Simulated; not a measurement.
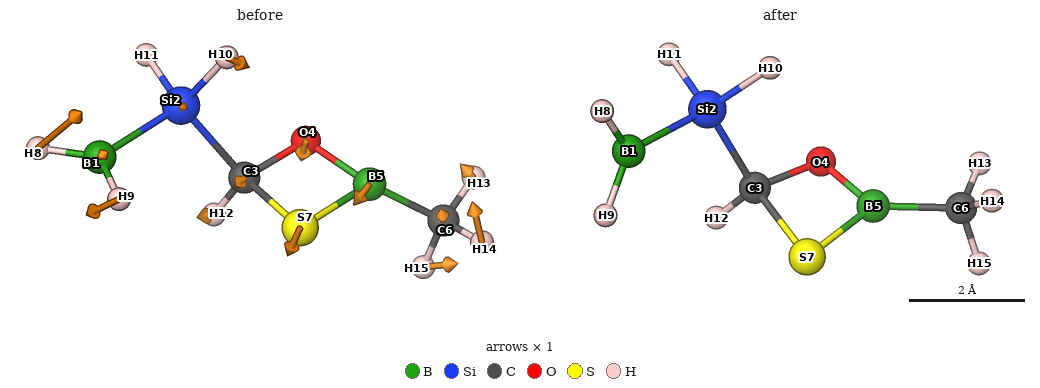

The structure of C2H8B2OSSi before (left) and after (right) a relaxation, at one scale. The orange arrows give the displacements, at their true length.

Style: ball-and-stick. Shown at a tilt.

The run was meant to prepare an end point of a later path (torsion) calculation, from a guessed geometry; whether the relaxed structure still is that end point isn't judged here.

The calculation used an electronic-structure code, RKS PBE0-D4/6-31G*. (no spin polarisation; force threshold 0.015 eV/Å; at most 40 steps)

### Describe what moved and what it gained.

The atom that moves furthest after the best rigid fit is H8 (1.64 Å). Largest moves by element: H 1.64 Å, S 0.69 Å, O 0.55 Å, B 0.54 Å, C 0.34 Å, Si 0.16 Å. Near-neighbour distances that change, for instance: B5–S7 1.909 → 1.836 Å, O4–B5 1.447 → 1.374 Å, B1–H8 1.131 → 1.198 Å, C3–O4 1.372 → 1.434 Å. Bond angles that change, for instance: O4–B5–S7 87.7° → 98.7°, H8–B1–H9 123.9° → 117.3°, O4–C3–H12 116.1° → 109.8°. Among other motions, torsion angles change about B1–Si2 by about 75°. The energy falls by 118.0 kJ/mol in 32 accepted moves (38 points after the start). The largest force component goes from 3.7 to 0.0093 eV/Å. The line search rejected the trial steps at points 12, 16, 18, 29, 31, 32 of the run, counted from 0. The forces were under the threshold at step 23 (counted from 0), but the run went on from there. Cost: 4.1 min on 2 threads of Intel(R) Xeon(R) Platinum 8488C (Sapphire Rapids) (shared host), peak memory 0.37 GiB.
